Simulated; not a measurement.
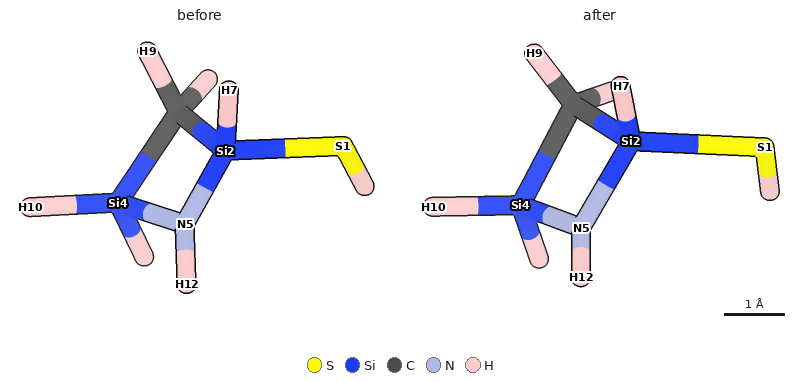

The structure of CH7NSSi2 before (left) and after (right) a relaxation, at one scale.

The picture is a stick view, seen at a tilt.

Theory: RKS B2GP-PLYP/6-31G.

Input file:
```yaml
crystal:
  periodic: [false, false, false]
  atoms:
    - {symbol: S, position_ang: [-1.974219, 1.025196, 1.398469]}
    - {symbol: Si, position_ang: [-0.088649, 0.721030, 0.842577]}
    - {symbol: C, position_ang: [0.074611, -1.334815, 0.281546]}
    - {symbol: Si, position_ang: [0.895090, -0.626221, -1.201154]}
    - {symbol: N, position_ang: [0.388267, 1.176584, -0.412604]}
    - {symbol: H, position_ang: [-2.747435, 0.625688, 0.447617]}
    - {symbol: H, position_ang: [0.326289, 0.995338, 2.171193]}
    - {symbol: H, position_ang: [-0.554320, -2.053533, 0.572050]}
    - {symbol: H, position_ang: [0.889263, -1.520880, 1.264855]}
    - {symbol: H, position_ang: [2.414782, -0.573013, -1.477946]}
    - {symbol: H, position_ang: [-0.000231, -0.918590, -2.347916]}
    - {symbol: H, position_ang: [0.412039, 2.131434, -1.009601]}
basis:
  gaussian: {orbitals: 6-31G}
hamiltonian: {xc: {name: B2GP-PLYP}, pseudopotentials: {relativity: none}}
relax: {f_tol: 0.0001, max_steps: 3}
```

Launched with:
```bash
dft run in.yaml --threads 4 --pin off --events-out ev --progress --plain --max-ram 10444MiB
```

> What changed between the two?

The relaxation stopped without meeting its thresholds, so the last structure isn't shown to be converged. The input was poor on purpose: steps. Over 2 geometry steps the energy falls by 5.825 eV. Largest force component: 21 eV/Å at the start, 2.7 eV/Å at the end. The largest move after the best rigid fit is that of S1, 0.36 Å. Largest moves by element: S 0.36 Å, C 0.34 Å, H 0.26 Å, Si 0.19 Å, N 0.14 Å. Among the contacts that change: Si2–N5 1.418 → 1.689 Å, S1–Si2 1.989 → 2.244 Å, Si2–C3 2.137 → 1.926 Å, Si4–N5 2.032 → 1.835 Å. Bond angles that change, for instance: Si4–C3–H8 142.6° → 114.2°, Si2–C3–H9 89.2° → 115.7°, H8–C3–H9 94.1° → 108.2°. Cost: 3.5 s on 4 threads of AMD EPYC 9R45 96-Core (shared host).

Limits of the set-up: the basis has no polarisation functions, which atoms past neon need.
